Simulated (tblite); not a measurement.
**C4H5F2N: molecular dynamics (part 2 of 2)**

The same run, continued: C4H5F2N; GFN2-xTB Langevin dynamics, gas phase (tblite 0.8.0). 

Geometry of the input (Å):
```
N  1.5679  1.1185  -0.9827
C  0.6858  0.4453  -0.4229
C  0.4222  -0.9920  -0.0147
C  -0.9397  -0.5609  0.5643
C  -0.6579  0.8910  0.1444
F  -0.5978  1.7837  1.1625
F  -1.5306  1.4109  -0.7530
H  2.3970  0.6126  -1.2869
H  1.1344  -1.3762  0.7139
H  0.3705  -1.6814  -0.8560
H  -1.8093  -0.9794  0.0644
H  -1.0413  -0.6727  1.6407
```

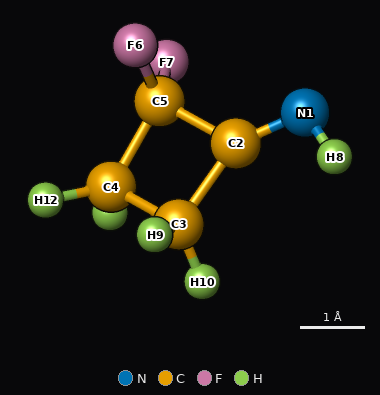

**Figure 1.** The geometry at step 31 of the log (ball-and-stick view, seen at a tilt; atoms are numbered from 1 in the order of the input).

### Trajectory as extended XYZ, continued
```
12
Properties=species:S:1:pos:R:3:forces:R:3 step=22 time_fs=550.0 energy=-637.43866 temperature=552.3
N     0.9895    0.9885    0.3457   -0.4014   1.9924  -0.3513
C     0.1002    0.1515    0.3952   -0.3730  -0.9125   0.6566
C    -0.0095   -1.2783    0.9111   -1.8279  -0.7877  -3.3382
C    -1.3907   -0.9344    1.3679   -3.0434   1.6576   1.1433
C    -1.3864    0.4205    0.5642    0.2359  -0.8585   0.5881
F    -1.8661    1.5711    1.0931    0.8907   0.1770   1.0332
F    -2.1886    0.3407   -0.4776   -0.5751  -0.7509  -2.0324
H     1.9016    0.7683    0.6173    1.6730  -0.6230   0.0560
H     0.6654   -1.7459    1.5218    1.6959  -0.2308   2.0643
H    -0.0970   -2.0729    0.1146    0.0736   0.9597  -0.0738
H    -2.3861   -1.4103    1.0528    1.7620  -0.2544   0.5388
H    -1.4353   -0.6709    2.4392   -0.1102  -0.3688  -0.2846
12
Properties=species:S:1:pos:R:3:forces:R:3 step=23 time_fs=575.0 energy=-637.42813 temperature=540.5
N     0.9026    1.0642    0.1325   -0.0703  -1.4630   0.3595
C     0.0096    0.2594    0.5614    2.1001   0.6518  -1.3604
C    -0.1040   -1.1952    0.9423   -1.1814  -2.3647  -3.1749
C    -1.5481   -0.9511    1.3615   -0.3361   1.0721   1.0731
C    -1.5403    0.4120    0.6375    2.7590  -2.3987  -1.1870
F    -1.9553    1.4217    1.2861   -1.5615   2.6165   1.4884
F    -2.0717    0.4197   -0.6086   -0.3473   0.0181  -0.1233
H     1.9351    0.7525   -0.0106   -2.2205   0.2355   0.6676
H     0.5532   -1.8443    1.5055    0.1889   0.6398   0.4693
H    -0.2404   -1.8524   -0.0835    0.6978   1.5593   1.6828
H    -2.3997   -1.5963    1.1935    0.2688  -0.3574  -0.3163
H    -1.5312   -0.6530    2.4077   -0.2975  -0.2094   0.4211
12
Properties=species:S:1:pos:R:3:forces:R:3 step=24 time_fs=600.0 energy=-637.42880 temperature=715.2
N     0.7303    1.0976   -0.0330   -0.1937   1.2675  -0.0038
C     0.0147    0.2583    0.4923   -2.5695  -0.3879  -0.2693
C    -0.1774   -1.1724    0.8618    1.8802  -2.6128   1.8889
C    -1.6352   -0.9513    1.3547    1.1518   1.0235  -2.3031
C    -1.5640    0.4674    0.6346    2.4234  -2.7347   0.1483
F    -2.0734    1.4600    1.2872   -0.9835   1.5632   0.3334
F    -1.9361    0.3988   -0.6736   -1.0193   0.3699   0.1468
H     1.6547    0.9337   -0.3230    1.3695  -0.5235  -0.2313
H     0.4896   -1.4148    1.7723   -0.5936   0.2110  -1.1761
H     0.0565   -2.0747    0.1214   -0.6957   2.1168   1.1333
H    -2.2881   -1.6574    0.9183   -1.0136  -0.4776  -0.5294
H    -1.8303   -0.8796    2.3927    0.2442   0.1846   0.8624
12
Properties=species:S:1:pos:R:3:forces:R:3 step=25 time_fs=625.0 energy=-637.43243 temperature=673.9
N     0.7027    1.0645   -0.0798    3.4069   0.2569   0.6006
C    -0.0716    0.2830    0.4627   -0.2567  -0.9948  -0.0538
C    -0.0691   -1.1827    0.8864   -1.4436   1.4900   2.4330
C    -1.6705   -0.9860    1.2239    1.3059  -0.8927  -2.7802
C    -1.5242    0.4281    0.5470   -3.1744  -0.7454   0.7528
F    -2.2477    1.4384    1.1714    1.1633  -0.5189  -0.0674
F    -2.0782    0.4257   -0.6915   -0.0854  -0.0385  -0.5063
H     1.7022    0.6833    0.0553   -1.3056   0.8668  -0.9572
H     0.5221   -1.3287    1.7953    0.0653  -0.1868  -0.1906
H     0.2267   -1.8661    0.1067   -0.3330  -0.1447  -0.0303
H    -2.1229   -1.7349    0.5076   -0.2873   1.0086   0.8231
H    -2.2093   -0.9992    2.1713    0.9446  -0.1005  -0.0239
12
Properties=species:S:1:pos:R:3:forces:R:3 step=26 time_fs=650.0 energy=-637.34484 temperature=605.0
N     0.8165    1.1037   -0.1027   -2.0583  -2.5412   0.4787
C    -0.0355    0.2866    0.4098    0.0659   1.2807  -0.7408
C    -0.0840   -1.1724    0.9494   -2.2909   2.4032   0.6669
C    -1.6724   -1.0676    1.0333    0.4308   1.3332   0.8895
C    -1.5996    0.3660    0.3882   -1.5822   0.5362  -0.0324
F    -2.3079    1.3160    1.1666    1.3249  -0.9771  -0.4208
F    -2.2776    0.5928   -0.8376    1.5539  -0.7410   1.1512
H     1.6880    0.6235   -0.3371    0.2967   0.5021   0.6248
H     0.3220   -1.4033    1.9142    0.5422   0.1812   0.2469
H     0.3283   -1.7336    0.1889    0.5162  -1.7285  -1.3483
H    -2.2818   -1.8923    0.6114    0.4366   0.8890   0.0992
H    -2.0480   -0.7698    2.1018    0.7643  -1.1379  -1.6148
12
Properties=species:S:1:pos:R:3:forces:R:3 step=27 time_fs=675.0 energy=-637.46386 temperature=510.5
N     0.6692    1.1389   -0.0686    0.0123   1.1735  -0.5037
C    -0.1986    0.3033    0.1980    0.8170   0.2032   2.9152
C    -0.2503   -1.0519    0.8779    4.3414  -0.9314  -0.4606
C    -1.6861   -1.0092    0.9252   -3.2052   0.1079   0.9148
C    -1.6898    0.4161    0.4302    0.5427  -0.8395  -4.2097
F    -2.2313    1.2584    1.2300   -0.7431   1.8483   0.9646
F    -2.1765    0.6341   -0.9045   -0.7659  -0.1351   1.1911
H     1.6565    0.9517    0.0513   -0.0088  -0.4676  -0.1893
H     0.4169   -1.1772    1.7914   -1.0275   0.1995  -0.9240
H     0.0990   -1.7431    0.1126    0.3070  -0.6001   0.1838
H    -2.2063   -1.7321    0.3293   -0.2571  -0.2897  -0.5123
H    -2.1768   -0.9920    1.8863   -0.0127  -0.2691   0.6300
12
Properties=species:S:1:pos:R:3:forces:R:3 step=28 time_fs=700.0 energy=-637.61205 temperature=525.6
N     0.5861    1.1989   -0.0422    0.8964   2.3844  -0.4307
C    -0.1965    0.3750    0.3814   -0.1926  -2.1938  -1.1379
C    -0.2816   -1.1163    0.8078    1.7144   0.0784  -0.2348
C    -1.7824   -1.0042    0.6939   -0.9352  -0.8134   0.5126
C    -1.7150    0.4262    0.3107    0.5224   1.1131  -2.0512
F    -2.2179    1.3525    1.1233   -0.8724   0.2608   0.1011
F    -2.1981    0.6505   -1.0080    0.2753   0.2011   1.3655
H     1.5948    1.2874   -0.0921   -0.2760  -0.8635   0.2163
H     0.1080   -1.0149    1.8303   -0.1632  -1.0116  -0.0821
H     0.2573   -1.9266    0.1807   -0.7829   1.4686   1.1004
H    -2.3167   -1.6354    0.0028    0.1685  -0.1964  -0.4812
H    -2.3219   -1.0528    1.6085   -0.3547  -0.4277   1.1220
12
Properties=species:S:1:pos:R:3:forces:R:3 step=29 time_fs=725.0 energy=-637.60953 temperature=624.7
N     0.7419    1.2901   -0.0434   -2.5050  -2.1630   0.4051
C    -0.1453    0.4068    0.2587    1.1184   1.0264  -0.7676
C    -0.1976   -1.0239    0.8506   -0.4984  -0.5083  -2.4613
C    -1.7617   -1.0323    0.5565    0.5306  -0.1228  -0.8019
C    -1.6861    0.3984    0.0813   -0.4321   2.6639   1.3218
F    -2.2832    1.3990    0.9530    0.8608  -1.4438  -0.2954
F    -2.3456    0.7507   -1.0458    0.7711  -0.6362  -0.2863
H     1.6983    0.9932    0.0944    0.2101   0.0117   0.2946
H     0.2156   -1.1397    1.8447   -0.2602  -0.1011  -0.0609
H     0.2808   -1.7747    0.0719   -0.4782   1.3043   1.7544
H    -1.9726   -1.6022   -0.3653    0.1688  -0.1274   0.3825
H    -2.5746   -1.2690    1.2369    0.5142   0.0963   0.5151
12
Properties=species:S:1:pos:R:3:forces:R:3 step=30 time_fs=750.0 energy=-637.54139 temperature=421.4
N     0.7010    1.3507   -0.0834    1.3717  -1.8299  -0.0977
C    -0.1515    0.4368    0.0639   -0.7044   3.0514   0.0637
C    -0.1907   -0.8508    0.7144   -1.3379  -1.5966   1.0434
C    -1.7501   -0.9659    0.3929    0.5432   0.0145   1.6191
C    -1.6698    0.5208   -0.0329   -1.6428   0.4985   1.4382
F    -2.2290    1.4174    0.9478    0.9288  -1.0747  -0.8019
F    -2.4060    0.8441   -1.1096    0.6235  -0.1021  -0.3191
H     1.6444    0.8963    0.1567   -1.0327   1.3011  -0.2737
H    -0.1774   -0.7939    1.8360    0.5596   0.1252  -0.9256
H     0.6041   -1.4842    0.3540   -0.2238  -0.8440  -0.0269
H    -2.1654   -1.5710   -0.3885    0.4045  -0.3551  -0.5472
H    -2.3248   -1.2548    1.3353    0.5102   0.8116  -1.1723
12
Properties=species:S:1:pos:R:3:forces:R:3 step=31 time_fs=775.0 energy=-637.59479 temperature=531.8
N     0.5788    1.5465   -0.1764    0.2520  -0.5000   0.0921
C    -0.1914    0.6174    0.0764   -1.8502  -2.0273   0.2549
C    -0.2570   -0.8369    0.7185   -0.2695   2.0957   0.5300
C    -1.7302   -0.9156    0.3841   -0.8520  -0.6521  -0.0521
C    -1.7245    0.5932   -0.0030    0.1804  -1.0266  -1.3768
F    -2.0957    1.4251    0.9355   -1.4255   1.0658   1.0212
F    -2.4008    0.9247   -1.2024    0.7589  -0.3372   1.4887
H     1.4771    1.2211    0.1194    1.3569   0.5904   0.0048
H    -0.1010   -0.9133    1.7970    0.1923   0.5700  -0.0355
H     0.3279   -1.5682    0.2862    1.3974  -1.2994  -1.1492
H    -1.9479   -1.5099   -0.5041    0.1686   0.1356  -0.2278
H    -2.3269   -1.4329    1.1863    0.0905   1.3852  -0.5503
12
Properties=species:S:1:pos:R:3:forces:R:3 step=32 time_fs=800.0 energy=-637.55776 temperature=511.1
N     0.5308    1.5422   -0.2590    0.3281  -0.6839   0.8338
C    -0.1934    0.5492    0.0036    0.2580   1.1505  -0.4802
C    -0.2757   -0.8432    0.6083    0.0221   0.8522   0.7369
C    -1.8009   -0.8274    0.3848    0.7326  -0.4043   2.8400
C    -1.7438    0.6002   -0.0048    1.5664   0.1836  -1.8352
F    -2.2004    1.4002    0.9450   -0.6889   0.8446   0.6145
F    -2.2623    0.9680   -1.1798   -0.7639   0.3514  -0.5563
H     1.5526    1.5952   -0.0332   -1.0484  -0.6459  -0.4794
H     0.1023   -0.6860    1.6207   -0.2763  -0.4083   0.2915
H     0.1291   -1.7404    0.2196    1.0361  -0.3586  -0.6758
H    -2.0669   -1.6842   -0.1334   -0.8773  -0.7495  -1.8869
H    -2.3666   -0.8792    1.3044   -0.2887  -0.1318   0.5971
12
Properties=species:S:1:pos:R:3:forces:R:3 step=34 time_fs=850.0 energy=-637.58953 temperature=501.7
N     0.5479    1.3826   -0.3791    1.5535  -0.4883  -0.9763
C    -0.2501    0.5015   -0.0334   -0.4119  -0.2749   0.9776
C    -0.1448   -0.9712    0.3275   -1.5007  -0.3125  -0.9391
C    -1.7291   -0.9680    0.6916    0.4307   1.1803  -1.7357
C    -1.7373    0.6101    0.2664   -0.8556  -1.8150  -0.4092
F    -2.3364    1.5156    1.0360    0.5833   0.1383   0.8075
F    -2.4747    0.7740   -0.9163    0.6682  -0.4620   0.3768
H     1.4856    0.9503   -0.6320   -0.9591   0.9353   0.4993
H     0.4436   -1.1575    1.2049    0.3298   0.0494   0.3564
H     0.3071   -1.5970   -0.5339   -1.2161   0.6611   1.2841
H    -2.3785   -1.3901   -0.1068    0.5935  -0.2953   0.5712
H    -2.1135   -1.3181    1.6800    0.7844   0.6836  -0.8125
12
Properties=species:S:1:pos:R:3:forces:R:3 step=35 time_fs=875.0 energy=-637.81680 temperature=567.5
N     0.6690    1.3626   -0.1607   -2.6398  -0.6313   0.3926
C    -0.2600    0.5026   -0.0239    1.5240   0.7305   0.1708
C    -0.2787   -1.0041    0.1935   -1.6430   0.4233   1.6832
C    -1.7564   -0.8977    0.7518    0.8516   1.9689  -0.4246
C    -1.7620    0.6117    0.2340   -0.6283  -1.2758   1.1946
F    -2.3035    1.5070    1.1302    0.7817  -0.2015  -0.5533
F    -2.5806    0.6455   -0.8253    0.0189   0.5911  -0.7738
H     1.6009    1.0143   -0.1194    0.7315  -0.4151  -0.2183
H     0.2497   -1.3939    1.0385    1.1955   0.0655   0.1904
H    -0.0903   -1.6065   -0.6605   -0.1678  -0.3687  -0.7036
H    -2.5269   -1.4310    0.2606   -0.5714  -0.7086  -0.4768
H    -1.9238   -0.9251    1.8400    0.5472  -0.1783  -0.4812
12
Properties=species:S:1:pos:R:3:forces:R:3 step=36 time_fs=900.0 energy=-637.65069 temperature=362.1
N     0.5825    1.3865   -0.0051    0.1773   0.1701   0.2441
C    -0.2726    0.4867    0.0748    0.0847   0.6281  -1.3976
C    -0.3146   -0.9804    0.1718   -0.0208  -1.5861  -1.3766
C    -1.6334   -0.8684    0.8204   -2.7948  -0.7398   0.8220
C    -1.8149    0.5283    0.2505    1.3684   0.9082  -0.3311
F    -2.1362    1.4992    1.1421   -0.7828  -0.1159  -0.1698
F    -2.5466    0.6814   -0.8766   -0.0161   0.0591   0.3399
H     1.5720    1.1000    0.0029   -0.5192   0.0116  -0.0720
H     0.4462   -1.5167    0.6564    1.2125  -0.5529   0.5920
H    -0.6185   -1.5383   -0.7682    1.1813   0.9301   0.3616
H    -2.2771   -1.7178    0.5352   -0.4201   0.7135   0.1597
H    -1.7519   -0.6902    1.8722    0.5296  -0.4259   0.8277
12
Properties=species:S:1:pos:R:3:forces:R:3 step=37 time_fs=925.0 energy=-637.68222 temperature=589.3
N     0.5042    1.3851    0.1427    2.2521   0.8622  -0.9396
C    -0.2394    0.4175    0.0387   -1.7303   0.4477  -0.0326
C    -0.2261   -1.0698    0.1062   -1.6632  -1.2065   0.4202
C    -1.5786   -0.9341    0.8848   -2.1540  -1.3168  -0.3347
C    -1.7402    0.4852    0.4129    0.6167   0.7540  -1.7968
F    -2.2026    1.4748    1.1745    0.0014  -0.0401   0.6420
F    -2.4923    0.6459   -0.7717    0.3653  -0.6263   0.8122
H     1.5112    1.2474   -0.1199   -0.8905   0.0671   0.5601
H     0.5439   -1.3370    0.7985    0.7474  -0.6904  -0.0155
H    -0.3683   -1.7905   -0.7384    0.5939   1.0909   0.4663
H    -2.5073   -1.5596    0.6425    1.3694   0.4241  -0.2775
H    -1.5418   -1.0178    1.9553    0.4920   0.2341   0.4959
12
Properties=species:S:1:pos:R:3:forces:R:3 step=38 time_fs=950.0 energy=-637.57102 temperature=513.7
N     0.5893    1.4122    0.0994   -2.3173  -1.1090   0.1763
C    -0.2221    0.4405    0.2018    1.8057   1.6267   0.8663
C    -0.2478   -1.0713    0.2062    0.3560   0.4699   0.1678
C    -1.6267   -1.0929    0.9046    1.1512   1.4002   1.1504
C    -1.6750    0.4616    0.4668   -1.6905  -0.8491   2.2004
F    -2.2199    1.4229    1.3226    0.5627  -0.9735  -0.6594
F    -2.4190    0.4917   -0.6290   -0.6208   0.5137  -1.0241
H     1.5308    1.1656   -0.0684    1.2417  -0.3064  -0.1133
H     0.6369   -1.6017    0.5698   -0.4998  -0.0750  -0.1098
H    -0.3977   -1.0887   -0.8425    0.0216  -1.4537  -1.3398
H    -2.4444   -1.7159    0.6110   -0.2454  -0.1140  -1.0521
H    -1.5446   -1.3488    1.9778    0.2348   0.8704  -0.2626
12
Properties=species:S:1:pos:R:3:forces:R:3 step=39 time_fs=975.0 energy=-637.54820 temperature=374.9
N     0.5793    1.3384    0.1289    2.8150  -0.6575  -1.3071
C    -0.2353    0.4226    0.2577    1.1073  -1.6549  -0.3050
C    -0.2634   -1.1839    0.1464    0.6338   2.3640   1.1703
C    -1.5771   -1.0699    0.9166   -1.0903  -0.5687  -0.8223
C    -1.6675    0.4521    0.5843    0.0504  -2.4134   1.7636
F    -2.1848    1.2593    1.5169   -0.2460   0.4942  -0.1701
F    -2.3605    0.4612   -0.5402   -1.3373   1.1644  -1.3227
H     1.5463    0.9549   -0.2682   -1.9368   1.1403   1.1435
H     0.5795   -1.7214    0.6243   -0.6020   0.4077  -0.2446
H    -0.3230   -1.3896   -0.8785   -0.2295  -0.6547  -1.3126
H    -2.4888   -1.6129    0.5956    0.5533   0.1709  -0.4268
H    -1.4391   -1.4022    1.8959    0.2821   0.2076   1.8338
12
Properties=species:S:1:pos:R:3:forces:R:3 step=40 time_fs=1000.0 energy=-637.79690 temperature=458.7
N     0.6585    1.2797    0.1565   -3.1236  -0.3055   0.9268
C    -0.1633    0.3407    0.2236   -1.0098  -0.3744  -0.3792
C    -0.2562   -1.2283    0.0747    0.2394   1.6728   0.5342
C    -1.4956   -1.1935    1.0127   -0.9247  -0.8046  -1.8891
C    -1.6912    0.3089    0.6496    1.0201   0.2780  -0.0847
F    -2.2058    1.1216    1.5892    0.3325   0.0089   0.3962
F    -2.4581    0.6182   -0.4482    0.2156  -0.8113   0.2261
H     1.5867    1.1440   -0.0754    2.0448  -0.6069  -0.6822
H     0.6576   -1.5907    0.5023    0.3130  -0.8612  -0.0197
H    -0.4674   -1.5966   -0.9430    0.2341   0.3035   0.6019
H    -2.3024   -1.9038    0.6380    0.6617   1.0147   0.5553
H    -1.2956   -1.4288    2.0572   -0.0032   0.4860  -0.1857
```

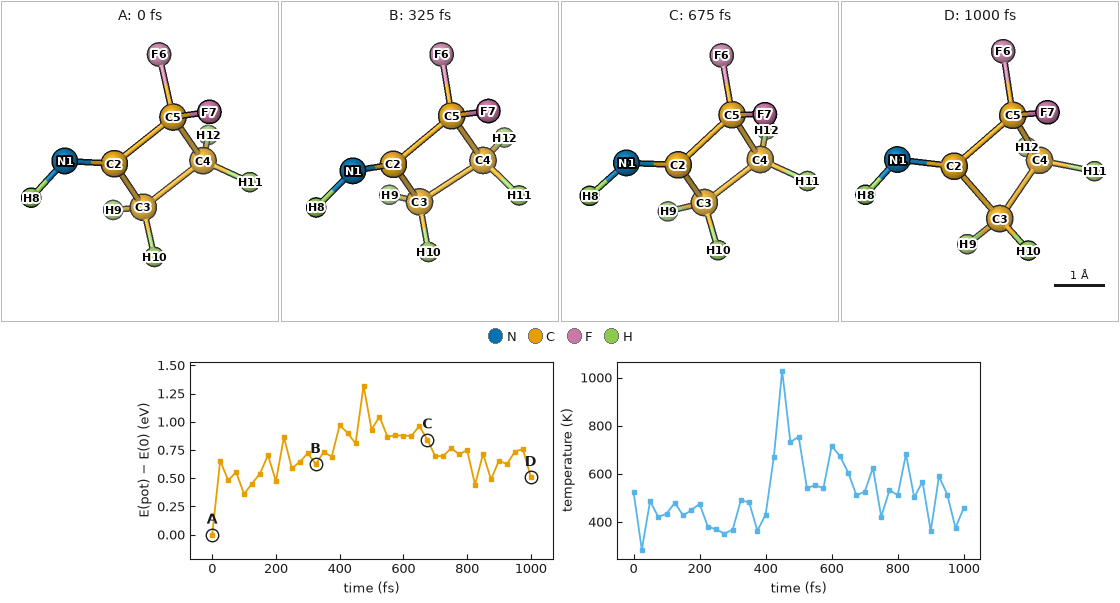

**Figure 2.** Frames of the molecular dynamics (ball-and-stick, seen at a tilt) above the curves, on which the letters mark them. The trajectory kept here has 41 frames over 1000 fs. The temperature starts at 523 K, ranges from 285 to 1029 K and averages 550 K over the second half. The potential energy ends 0.510 eV above its first value. After an unweighted best fit of the last frame on the first, the root-mean-square displacement is 0.39 Å.

### Key numbers

```json
{"quantity": "outcome", "value": "finished"}
{"quantity": "mean temperature over the second half", "value": "550 K"}
{"quantity": "trajectory", "value": "41 frames kept, 1000 fs"}
{"quantity": "wall time", "value": "6.6 s"}
{"quantity": "peak memory", "value": "0.18 GiB"}
```

Hardware used: one thread of Intel Xeon Platinum 8581C. The host was shared with other jobs.
